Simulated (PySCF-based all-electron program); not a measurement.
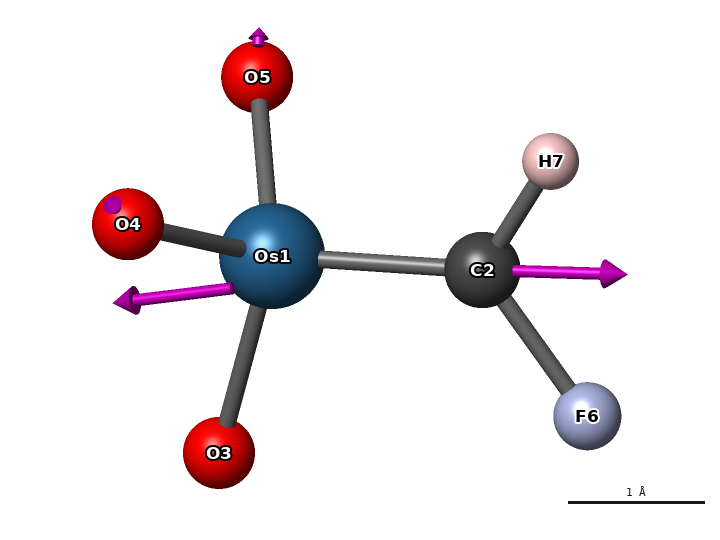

Arrows show the forces on the atoms, 0.08 Å of arrow for 1 eV/Å; forces under a tenth of the largest aren't drawn. Charge 0, singlet. Level of theory: PBE, all-electron, scalar-relativistic (Koelling-Harmon), large uncontracted Gaussian sets (PySCF-based all-electron program).

Which bond do the forces act along most?

Os1–C2, now 1.656 Å: the forces push its atoms apart, so a first step downhill lengthens it.

List the force components in the frame of the picture (x right, y up, z towards the viewer), in eV/Å.

```csv
atom,Fx,Fy,Fz
Os1,−11.06,−1.37,−5.01
C2,10.47,−0.33,4.01
O3,0.40,−0.41,−0.03
O4,−0.70,0.87,1.43
O5,0.07,1.74,−0.50
F6,0.78,−0.52,0.07
H7,0.04,0.03,0.03
```
